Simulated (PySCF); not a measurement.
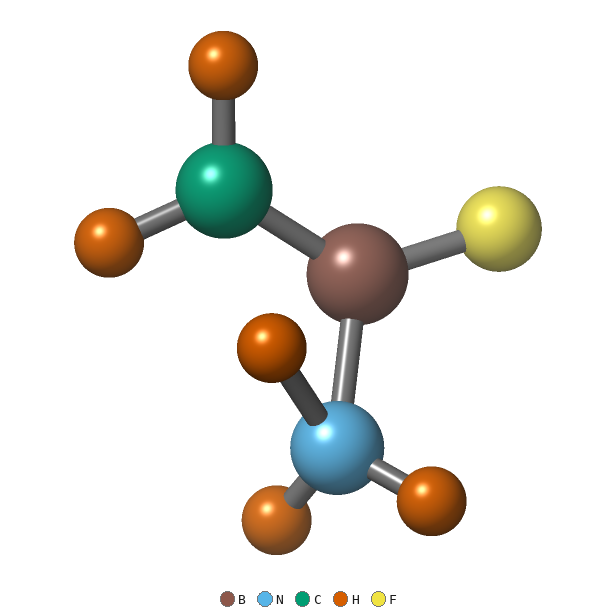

The geometry was computed by a saddle-point search with PBE0-D4/def2-TZVP. Level of theory: RKS BHLYP-D4/def2-TZVPP, density fitting (PySCF 2.14.0).

**Estimate the dispersion correction.**

−12.8 kJ/mol.

Cost: the BHLYP-D4/def2-TZVPP run behind this (9 atoms in its input) took 9.8 s on 4 threads of virtual AMD Turin. The host was shared, so the time is rough.
